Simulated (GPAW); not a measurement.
## 1T-SiTe2 monolayer: work function by functional and basis

Aim: the work function of both faces of 1T-SiTe2 monolayer, and its spread over functionals and bases.

Method: GPAW, PAW setups; layer in a repeated cell with vacuum, relaxation of atoms and in-plane cell, in the first sound run; inputs show where later runs differ, in GPAW 26.7.0.

## Step 1: The starting structure

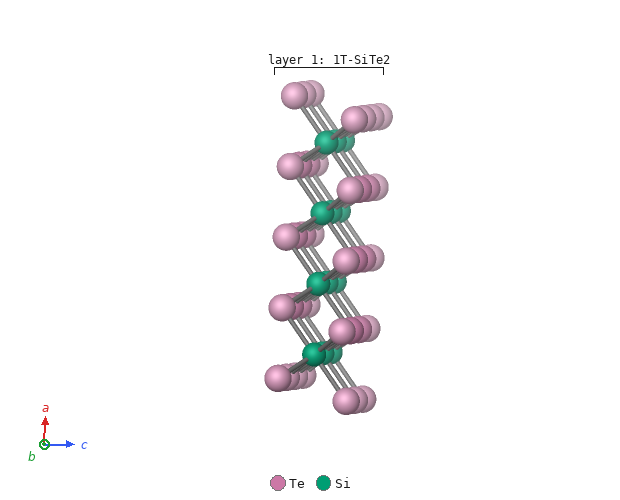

Start, viewed from the side, with the c axis across the page; tellurium pink, silicon teal. 3×2×1 cells are drawn. Some periodic images of atoms are drawn too.

The cell holds 3 atoms: 2 Te and 1 Si. Cell: a = 3.423 Å, b = 3.423 Å, c = 20.721 Å, α = 90.0°, β = 90.0°, γ = 120.0°. Vacuum lies along c.

## Step 2: Relaxing the atoms

The atoms are relaxed first, since the surface dipole, and with it the work function, follows the positions of the outer layers.

Input file run.py:

```python
import json
import numpy as np
from ase import Atoms
from ase.filters import FrechetCellFilter
from ase.optimize import BFGS
from gpaw import GPAW, PW

slab = Atoms(
    ['Te', 'Si', 'Te'],
    positions=[
        [1.71130, 0.98802, 9.00000],
        [0.00000, 0.00000, 10.36032],
        [-0.00000, 1.97604, 11.72065]],
    cell=[[3.4226, 0.0, 0.0], [-1.7113, 2.96406, 0.0], [0.0, 0.0, 20.7206]],
    pbc=[True, True, True])

slab.calc = GPAW(mode=PW(600), xc='PBE', kpts={'size': (9, 9, 1), 'gamma': True},
                 occupations={'name': 'fermi-dirac', 'width': 0.05}, nbands='200%',
                 convergence={'density': 1e-05}, maxiter=200,
                 symmetry={'tolerance': 1e-3}, txt='slab.txt')
result = {}
# The in-plane cell is free; stress needs a cell that repeats along all three vectors
path = []
opt = BFGS(FrechetCellFilter(slab, mask=[1, 1, 0, 0, 0, 1]), maxstep=0.2)
opt.attach(lambda: path.append((slab.get_potential_energy(), slab.positions.tolist(), slab.get_forces().tolist())))
result['relaxed'] = bool(opt.run(fmax=0.02, steps=45))
result['path'] = path
result['cell'] = slab.cell.tolist()
print('in-plane lattice', slab.cell.cellpar().round(4)[[0, 1, 5]])
energy = slab.get_potential_energy()
fermi = slab.calc.get_fermi_level()
v = slab.calc.get_electrostatic_potential().mean((0, 1)) - fermi
n = slab.calc.get_pseudo_density().mean((0, 1))
L = slab.cell[2, 2]
z = np.arange(len(v)) * L / len(v)
low, high = slab.positions[:, 2].min(), slab.positions[:, 2].max()
below, above = np.interp([low - 6.8, high + 6.8], z, v)
slopes = [np.interp(x, z, np.gradient(v, z)) for x in (low - 6.8, high + 6.8)]
eps = np.array([[slab.calc.get_eigenvalues(k, s) for k in range(len(slab.calc.get_ibz_k_points()))]
                for s in range(slab.calc.get_number_of_spins())]) - fermi
top, bottom = eps[eps < 0].max(), eps[eps > 0].min()
dipole = slab.get_dipole_moment()[2]
print(f'energy {energy:.4f} eV, Fermi level {fermi:.4f} eV, dipole {dipole:.5f} e A')
print(f'potential 6.8 A off the faces, from the Fermi level: lower {below:.4f} eV, upper {above:.4f} eV')
print(f'slope of the potential there: lower {slopes[0]:.5f}, upper {slopes[1]:.5f} eV/A')
print(f'nearest levels on the mesh: {top:.4f} and {bottom:.4f} eV')
print('magnetic moment', round(slab.get_magnetic_moment(), 3))
result.update(energy=energy, fermi=fermi, dipole=dipole, below=below, above=above, slopes=slopes, edges=[top, bottom],
              z=z.tolist(), v=v.tolist(), n=n.tolist(), positions=slab.positions.tolist(),
              forces=slab.get_forces(apply_constraint=False).tolist(), moments=slab.get_magnetic_moments().tolist())
json.dump(result, open('result.json', 'w'))
```

Command:

```bash
> OMP_NUM_THREADS=1 OPENBLAS_NUM_THREADS=1 python run.py
```

Output:

```text
Step          Energy          fmax
BFGS:    0       -8.825203        6.377971
BFGS:    1      -10.454374        3.587328
BFGS:    2      -11.516921        1.211039
BFGS:    3      -11.659895        0.464079
BFGS:    4      -11.676795        0.177547
BFGS:    5      -11.678467        0.140980
BFGS:    6      -11.680456        0.147442
BFGS:    7      -11.682653        0.103004
BFGS:    8      -11.683653        0.034577
BFGS:    9      -11.683814        0.008773
in-plane lattice [  3.7925   3.7925 120.    ]
energy -11.6768 eV, Fermi level -1.2993 eV, dipole -0.00009 e A
potential 6.8 A off the faces, from the Fermi level: lower 4.7666 eV, upper 4.7652 eV
slope of the potential there: lower 0.00044, upper 0.00028 eV/A
nearest levels on the mesh: -0.0218 and 0.0289 eV
magnetic moment 0.0
```

Elapsed: 3.9 min, on 1 thread of Arm Neoverse V2, shared host; peak memory 0.35 GiB.

This step gave:

- dipole along the normal: -8.76e-5 e·Å
- levels nearest the Fermi level on the mesh: -0.02179, 0.02892 eV from the Fermi level

Table of electrostatic potential energy of an electron (without an applied field's), less the Fermi level, planar mean by z:

```tsv
z (Å)	electrostatic potential energy of an electron (without an applied field's), less the Fermi level, planar mean (eV)
0	4.77
2	4.77
4	4.77
6	4.74
8	-2.23
10	-6.57
12	-17.6
14	4.55
16	4.76
18	4.76
20	4.77
```

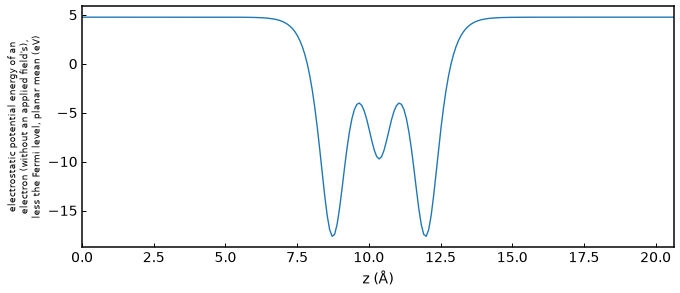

Electrostatic potential energy of an electron (without an applied field's), less the Fermi level, planar mean, plotted against z.

The pseudo valence density, planar mean oscillates, so the rows of the table below give means over windows of 1.04 Å about each position, cut where the curve ends. Its maxima inside the range that stand out by 2 % of the span (Å: e/Å³): 8.3: 0.257, 9.3: 0.331, 11.4: 0.331, 12.4: 0.257. Its minima: 8.8: 0.109, 10.4: 0.176, 11.9: 0.109.

The pseudo valence density, planar mean by z; means over each step:

```tsv
z (Å)	pseudo valence density, planar mean (e/Å³)
3.64	2.4e-6
4.68	4.4e-5
5.72	8.0e-4
6.76	0.0145
7.80	0.154
8.84	0.205
9.88	0.250
10.92	0.260
11.96	0.200
13.00	0.138
14.04	0.0117
15.08	6.5e-4
16.12	3.6e-5
17.16	2.0e-6
```

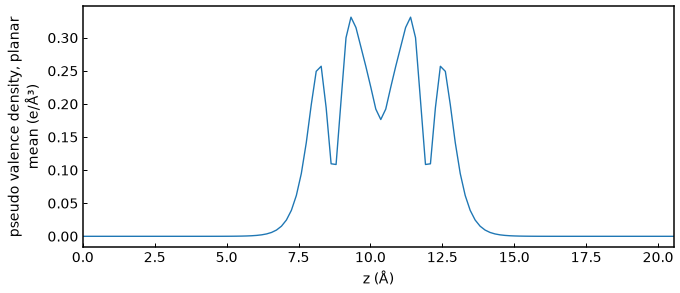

Pseudo valence density, planar mean against z.

The relaxation lowered the energy of the cell by 2.86 eV (energies extrapolated to zero smearing; the optimiser's log prints free energies). The largest force left on a free atom is 0.0031 eV/Å.

## Step 3: The slab's potential

The work function is the vacuum plateau of the electrostatic potential less the Fermi level; a dipole layer lets the two faces have plateaus of their own.

This step: GPAW, PAW setups; slab in vacuum (GPAW 26.7.0).

The cell differs from the one that the last finished run ended in (c 20.721 → 21.246 Å).

Changes to run.py since step 2:

```diff
@@ -3,4 +3,2 @@
 from ase import Atoms
-from ase.filters import FrechetCellFilter
-from ase.optimize import BFGS
 from gpaw import GPAW, PW
@@ -10,21 +8,14 @@
     positions=[
-        [1.71130, 0.98802, 9.00000],
-        [0.00000, 0.00000, 10.36032],
-        [-0.00000, 1.97604, 11.72065]],
-    cell=[[3.4226, 0.0, 0.0], [-1.7113, 2.96406, 0.0], [0.0, 0.0, 20.7206]],
-    pbc=[True, True, True])
+        [1.89626, 1.09480, 9.00000],
+        [0.00000, -0.00000, 10.62293],
+        [0.00000, 2.18961, 12.24586]],
+    cell=[[3.79251, -0.0, 0.0], [-1.89626, 3.28441, 0.0], [0.0, 0.0, 21.2459]],
+    pbc=[True, True, False])
 
-slab.calc = GPAW(mode=PW(600), xc='PBE', kpts={'size': (9, 9, 1), 'gamma': True},
+slab.calc = GPAW(mode=PW(400), xc='PBE', kpts={'size': (9, 9, 1), 'gamma': True},
                  occupations={'name': 'fermi-dirac', 'width': 0.05}, nbands='200%',
                  convergence={'density': 1e-05}, maxiter=200,
+                 poissonsolver={'dipolelayer': 'xy'},
                  symmetry={'tolerance': 1e-3}, txt='slab.txt')
 result = {}
-# The in-plane cell is free; stress needs a cell that repeats along all three vectors
-path = []
-opt = BFGS(FrechetCellFilter(slab, mask=[1, 1, 0, 0, 0, 1]), maxstep=0.2)
-opt.attach(lambda: path.append((slab.get_potential_energy(), slab.positions.tolist(), slab.get_forces().tolist())))
-result['relaxed'] = bool(opt.run(fmax=0.02, steps=45))
-result['path'] = path
-result['cell'] = slab.cell.tolist()
-print('in-plane lattice', slab.cell.cellpar().round(4)[[0, 1, 5]])
 energy = slab.get_potential_energy()
```

Output:

```text
energy -11.6546 eV, Fermi level -1.3839 eV, dipole -0.00104 e A
potential 6.8 A off the faces, from the Fermi level: lower 4.7620 eV, upper 4.7682 eV
slope of the potential there: lower 0.00008, upper -0.00008 eV/A
nearest levels on the mesh: -0.0215 and 0.0286 eV
magnetic moment 0.0
```

Run time: 14 s. Hardware: 1 thread; peak memory 0.19 GiB.

This step gave:

```
dipole along the normal                    : -0.001045 e·Å
levels nearest the Fermi level on the mesh : -0.02154, 0.02858 eV from the Fermi level
upper work function                        : 4.768 eV
lower work function                        : 4.762 eV
```

Electrostatic potential energy of an electron (without an applied field's), less the Fermi level, planar mean against z:

```tsv
z (Å)	electrostatic potential energy of an electron (without an applied field's), less the Fermi level, planar mean (eV)
0	4.76
2	4.76
4	4.76
6	4.75
8	1.23
10	-4.24
12	-14.6
14	4.33
16	4.77
18	4.77
20	4.77
```

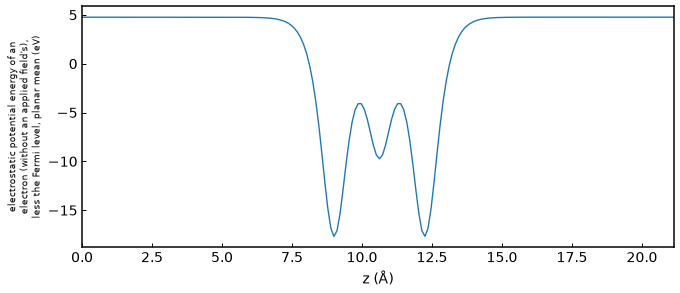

Electrostatic potential energy of an electron (without an applied field's), less the Fermi level, planar mean against z.

The pseudo valence density, planar mean oscillates, so the rows of the table below give means over windows of 1.08 Å about each position, cut where the curve ends. Its maxima inside the range that stand out by 2 % of the span (Å: e/Å³): 8.5: 0.260, 9.5: 0.329, 11.7: 0.329, 12.8: 0.261. Its minima: 8.9: 0.112, 10.6: 0.177, 12.4: 0.112.

The pseudo valence density, planar mean by z; means over each step:

```tsv
z (Å)	pseudo valence density, planar mean (e/Å³)
3.78	1.8e-6
4.86	3.6e-5
5.94	7.4e-4
7.02	0.0149
8.10	0.159
9.18	0.215
10.26	0.236
11.34	0.275
12.42	0.192
13.50	0.0912
14.58	0.00571
15.66	2.8e-4
16.74	1.4e-5
```

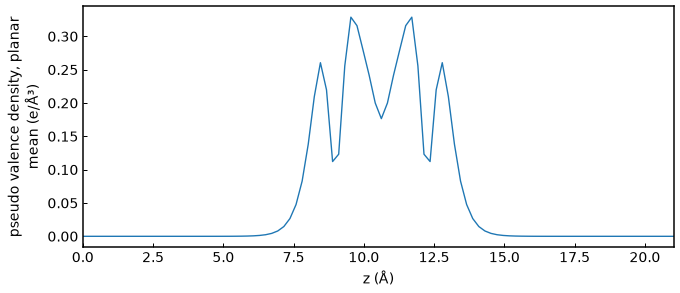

Pseudo valence density, planar mean, plotted against z.

The potential is flat to 8.3e-5 eV/Å where it is read, so the vacuum is wide enough.

## Step 4: Self-consistent run: xc = "revPBE"

The same geometry under revPBE, to see how far the functional moves the levels against the vacuum.

Changes to run.py since step 3:

```diff
@@ -14,3 +14,3 @@
 
-slab.calc = GPAW(mode=PW(400), xc='PBE', kpts={'size': (9, 9, 1), 'gamma': True},
+slab.calc = GPAW(mode=PW(400), xc='revPBE', kpts={'size': (9, 9, 1), 'gamma': True},
                  occupations={'name': 'fermi-dirac', 'width': 0.05}, nbands='200%',
```

Output:

```text
energy -10.8315 eV, Fermi level -1.2851 eV, dipole -0.00104 e A
potential 6.8 A off the faces, from the Fermi level: lower 4.6534 eV, upper 4.6596 eV
slope of the potential there: lower 0.00008, upper -0.00008 eV/A
nearest levels on the mesh: -0.0321 and 0.0448 eV
magnetic moment 0.0
```

Run time: 14 s. Hardware: 1 thread; peak memory 0.19 GiB.

This step gave:

* dipole along the normal: -0.001042 e·Å
* levels nearest the Fermi level on the mesh: -0.03215, 0.04480 eV from the Fermi level
* upper work function: 4.660 eV
* lower work function: 4.653 eV

The electrostatic potential energy of an electron (without an applied field's), less the Fermi level, planar mean by z:

```tsv
z (Å)	electrostatic potential energy of an electron (without an applied field's), less the Fermi level, planar mean (eV)
0	4.66
2	4.65
4	4.65
6	4.64
8	1.14
10	-4.31
12	-14.7
14	4.22
16	4.66
18	4.66
20	4.66
```

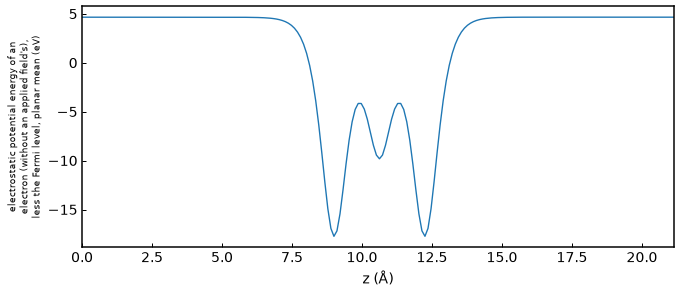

Electrostatic potential energy of an electron (without an applied field's), less the Fermi level, planar mean against z.

The pseudo valence density, planar mean oscillates, so the rows of the table below give means over windows of 1.08 Å about each position, cut where the curve ends. Its maxima inside the range that stand out by 2 % of the span (Å: e/Å³): 8.5: 0.260, 9.5: 0.329, 11.7: 0.329, 12.8: 0.260. Its minima: 8.9: 0.112, 10.6: 0.176, 12.4: 0.112.

Pseudo valence density, planar mean against z; means over each step:

```tsv
z (Å)	pseudo valence density, planar mean (e/Å³)
3.78	1.9e-6
4.86	3.7e-5
5.94	7.3e-4
7.02	0.0148
8.10	0.159
9.18	0.215
10.26	0.236
11.34	0.275
12.42	0.192
13.50	0.0912
14.58	0.00562
15.66	2.8e-4
16.74	1.5e-5
```

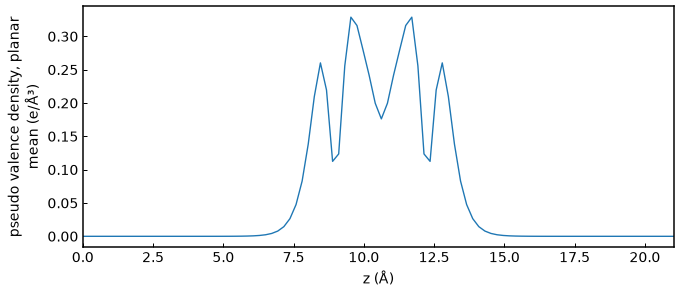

Pseudo valence density, planar mean against z.

Force by atom:

```tsv
atom	x (eV/Å)	y (eV/Å)	z (eV/Å)	size
Te1	0.0000	0.0000	-0.0656	0.0656
Si2	0.0000	0.0000	0.0000	0.0000
Te3	0.0000	0.0000	0.0656	0.0656
```

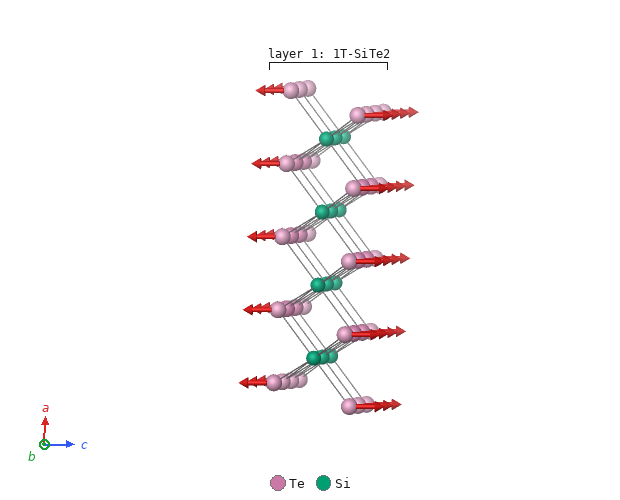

Force as arrows, the longest 0.0656 eV/Å. 3×2×1 cells are drawn. Some periodic images of atoms are drawn too.

The upper face's work function is 4.660 eV, against 4.768 eV in the first plane-wave PBE run at this geometry.

## Step 5: OptPBE vdW: xc = "optPBE-vdW"

The same geometry under optPBE-vdW, to see how far the functional moves the levels against the vacuum (the van der Waals functionals take revPBE setups).

Changes to run.py since step 4:

```diff
@@ -14,3 +14,3 @@
 
-slab.calc = GPAW(mode=PW(400), xc='revPBE', kpts={'size': (9, 9, 1), 'gamma': True},
+slab.calc = GPAW(mode=PW(400), xc='optPBE-vdW', kpts={'size': (9, 9, 1), 'gamma': True},
                  occupations={'name': 'fermi-dirac', 'width': 0.05}, nbands='200%',
```

Output:

```text
energy -46.9900 eV, Fermi level -1.5216 eV, dipole -0.00104 e A
potential 6.8 A off the faces, from the Fermi level: lower 4.9560 eV, upper 4.9623 eV
slope of the potential there: lower 0.00008, upper -0.00008 eV/A
nearest levels on the mesh: -0.0395 and 0.0596 eV
magnetic moment 0.0
```

It took 22 s on 1 thread; peak memory 0.35 GiB.

This step gave:

| Quantity | Value |
| --- | --- |
| levels nearest the Fermi level on the mesh | -0.03952, 0.05964 eV from the Fermi level |
| upper work function | 4.962 eV |
| lower work function | 4.956 eV |

The electrostatic potential energy of an electron (without an applied field's), less the Fermi level, planar mean by z:

```tsv
z (Å)	electrostatic potential energy of an electron (without an applied field's), less the Fermi level, planar mean (eV)
0	4.96
2	4.96
4	4.96
6	4.94
8	1.30
10	-4.26
12	-14.6
14	4.47
16	4.96
18	4.96
20	4.96
```

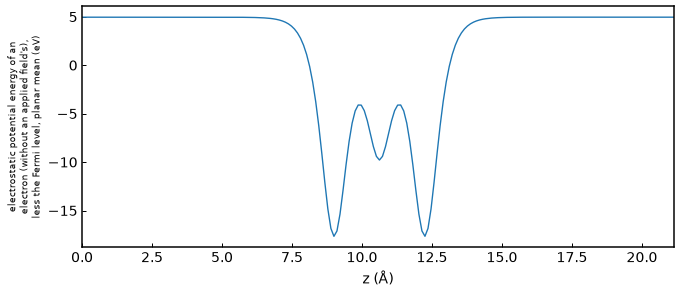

Electrostatic potential energy of an electron (without an applied field's), less the Fermi level, planar mean, plotted against z.

The upper face's work function is 4.962 eV, against 4.768 eV in the first plane-wave PBE run at this geometry.

## Step 6: Self-consistent run: xc = "LDA"

The same geometry under LDA, to see how far the functional moves the levels against the vacuum.

Changes to run.py since step 5:

```diff
@@ -14,3 +14,3 @@
 
-slab.calc = GPAW(mode=PW(400), xc='optPBE-vdW', kpts={'size': (9, 9, 1), 'gamma': True},
+slab.calc = GPAW(mode=PW(400), xc='LDA', kpts={'size': (9, 9, 1), 'gamma': True},
                  occupations={'name': 'fermi-dirac', 'width': 0.05}, nbands='200%',
```

Output:

```text
energy -13.4300 eV, Fermi level -1.6715 eV, dipole -0.00106 e A
potential 6.8 A off the faces, from the Fermi level: lower 5.0462 eV, upper 5.0525 eV
slope of the potential there: lower 0.00008, upper -0.00008 eV/A
nearest levels on the mesh: -0.0095 and 0.0110 eV
magnetic moment 0.0
```

Wall time 13 s (1 thread); peak memory 0.18 GiB.

Numbers from this step:

```
dipole along the normal                    : -0.001057 e·Å
levels nearest the Fermi level on the mesh : -0.009455, 0.01097 eV from the Fermi level
upper work function                        : 5.052 eV
lower work function                        : 5.046 eV
```

The upper face's work function is 5.052 eV, against 4.768 eV in the first plane-wave PBE run at this geometry.

## Step 7: Self-consistent run: xc = "vdW-DF2"

The same geometry under vdW-DF2, to see how far the functional moves the levels against the vacuum (the van der Waals functionals take revPBE setups).

Changes to run.py since step 6:

```diff
@@ -14,3 +14,3 @@
 
-slab.calc = GPAW(mode=PW(400), xc='LDA', kpts={'size': (9, 9, 1), 'gamma': True},
+slab.calc = GPAW(mode=PW(400), xc='vdW-DF2', kpts={'size': (9, 9, 1), 'gamma': True},
                  occupations={'name': 'fermi-dirac', 'width': 0.05}, nbands='200%',
```

Output:

```text
energy -240.7481 eV, Fermi level -1.5865 eV, dipole -0.00104 e A
potential 6.8 A off the faces, from the Fermi level: lower 5.0809 eV, upper 5.0871 eV
slope of the potential there: lower 0.00007, upper -0.00007 eV/A
nearest levels on the mesh: -0.0411 and 0.0670 eV
magnetic moment 0.0
```

The job ended after 22 s (1 thread; peak memory 0.35 GiB).

This step gave:

| Property | Result |
| --- | --- |
| dipole along the normal | -0.001042 e·Å |
| levels nearest the Fermi level on the mesh | -0.04107, 0.06698 eV from the Fermi level |
| upper work function | 5.087 eV |
| lower work function | 5.081 eV |

The upper face's work function is 5.087 eV, against 4.768 eV in the first plane-wave PBE run at this geometry.

## Step 8: Self-consistent run: xc = "RPBE"

The same geometry under RPBE, to see how far the functional moves the levels against the vacuum.

Changes to run.py since step 7:

```diff
@@ -14,3 +14,3 @@
 
-slab.calc = GPAW(mode=PW(400), xc='vdW-DF2', kpts={'size': (9, 9, 1), 'gamma': True},
+slab.calc = GPAW(mode=PW(400), xc='RPBE', kpts={'size': (9, 9, 1), 'gamma': True},
                  occupations={'name': 'fermi-dirac', 'width': 0.05}, nbands='200%',
```

Output:

```text
energy -10.7132 eV, Fermi level -1.2711 eV, dipole -0.00104 e A
potential 6.8 A off the faces, from the Fermi level: lower 4.6460 eV, upper 4.6522 eV
slope of the potential there: lower 0.00008, upper -0.00008 eV/A
nearest levels on the mesh: -0.0352 and 0.0500 eV
magnetic moment 0.0
```

The job ended after 14 s (1 thread; peak memory 0.19 GiB).

This step gave:

```yaml
dipole_along_the_normal: -0.001041 e·Å
levels_nearest_the_fermi_level_on_the_mesh: -0.03518, 0.04997 eV from the Fermi level
upper_work_function: 4.652 eV
lower_work_function: 4.646 eV
```

Electrostatic potential energy of an electron (without an applied field's), less the Fermi level, planar mean against z:

```tsv
z (Å)	electrostatic potential energy of an electron (without an applied field's), less the Fermi level, planar mean (eV)
0	4.65
1	4.65
2	4.65
3	4.65
4	4.65
5	4.65
6	4.63
7	4.42
8	1.12
9	-17.7
10	-4.33
11	-6.48
12	-14.7
13	-2.03
14	4.21
15	4.62
16	4.65
17	4.65
18	4.65
19	4.65
20	4.65
21	4.65
```

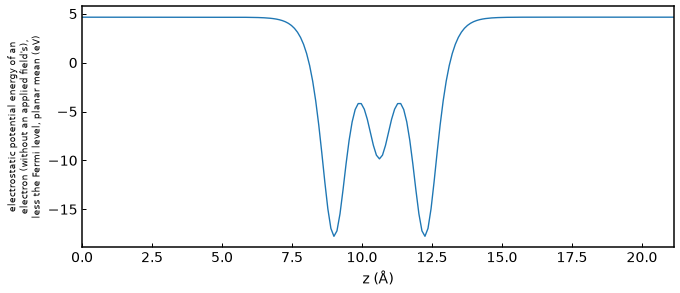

Electrostatic potential energy of an electron (without an applied field's), less the Fermi level, planar mean against z.

The upper face's work function is 4.652 eV, against 4.768 eV in the first plane-wave PBE run at this geometry.

[end of part 1 of 2]

[Logs are printed without paths, hosts, clocks, repeated set-up lines and the standing remarks that a program may print on its own settings, such as how far it seeks lower states.]

[Hosts, paths, dates, database ids (printed as entryN), source tags and the programs' standing remarks are cut or masked in the printed files.]
